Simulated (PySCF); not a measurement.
## Electronic structure of C4H11NO2Si2 in real space

The calculation's input:

```
{"job": {"kind": "nmr", "xc": "PBE0", "basis": "pcSseg-1"}, "charge": 0, "multiplicity": 1}
C      2.778913    -0.416769    -0.339978
C      1.268726    -0.388898    -0.544100
O      0.652059     0.723741     0.100591
C      0.374272     0.545711     1.447966
O     -0.780141    -0.179906     1.677004
Si    -2.048850    -0.318432     0.647277
Si    -2.079074     1.393454    -0.901138
C     -1.823804    -1.954290    -0.256505
N     -1.657241    -2.918731    -0.854544
H      3.205773    -1.224532    -0.927528
H      3.214279     0.525651    -0.662255
H      3.032555    -0.578251     0.705215
H      1.038502    -0.263306    -1.604326
H      0.815532    -1.324863    -0.197679
H      0.252354     1.554244     1.866592
H      1.193804     0.035544     1.974354
H     -3.094920    -0.586398     1.631889
H     -3.463021     1.628489    -1.337845
H     -1.594087     2.651341    -0.325763
H     -1.290778     1.106879    -2.102261
```

Launched as:

```sh
OMP_NUM_THREADS=1 python probes_run.py task.json out
```

Geometry: GFN2-xTB.

Computed with PySCF, PBE0/pcSseg-1, SCF density, gas phase, non-relativistic.

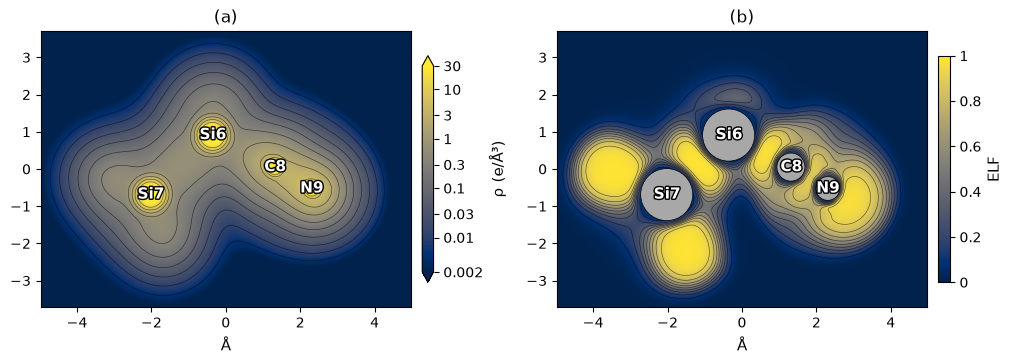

Figure 1. (a) electron density; (b) electron localisation function on the plane of atoms Si7, Si6 and C8. Grey discs cover the atomic cores in the ELF map.

### What does the map show?

- The section cuts through Si, C and N sites.
- C–N (1.15 Å): ρ is about 3.6 e/Å³ halfway; the ELF peaks at about 0.90 between the atoms; a multiple bond.
- C–Si (1.88 Å): the density is about 0.87 e/Å³ at the midpoint; the ELF peaks at about 1 between the atoms; a shared electron pair.
- Si–Si (2.31 Å): ρ at the midpoint is about 0.69 e/Å³; the ELF peaks at about 1 between the atoms, as expected for a covalent bond.
- The ELF also peaks beside N9, away from the bonds: lone-pair regions.

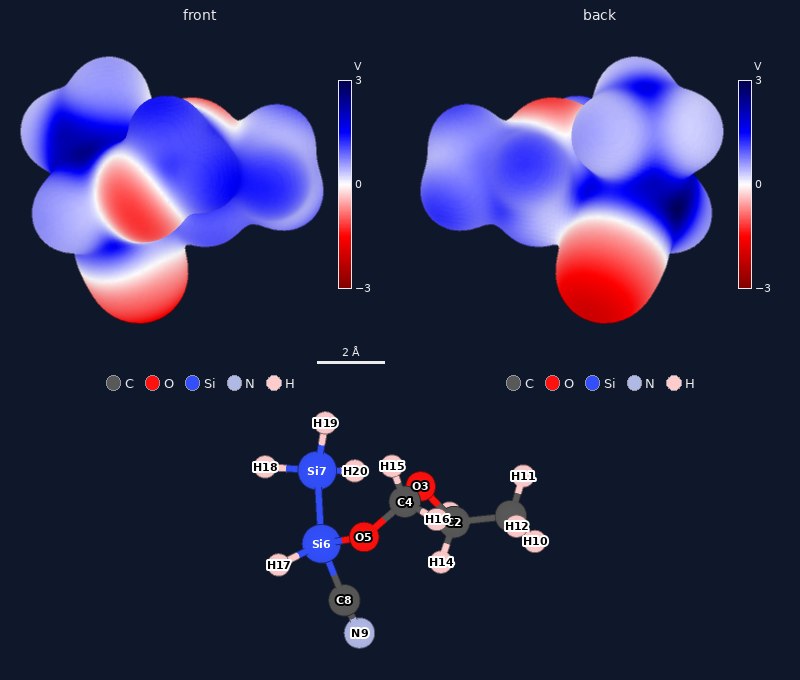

Figure 2. The molecular electrostatic potential painted on the density surface at 0.004 e/bohr³, seen from the front and from behind; red is negative and blue positive. The bare structure is drawn below in the same view.

### Which sites attract a positive test charge, and which a negative one?

A positive charge is drawn to the negative regions and a negative charge to the positive ones. The most negative region (about −2.0 V) lies over N9, the most positive (about +2.6 V) over Si6. N9 is a likely acceptor of a hydrogen bond.

The PBE0/pcSseg-1 NMR shielding run behind this (20 atoms in its input) needed 3.1 min of wall time on one thread of AMD EPYC, with a peak memory of 1.1 GiB. The host was shared with other jobs, which can slow a run.
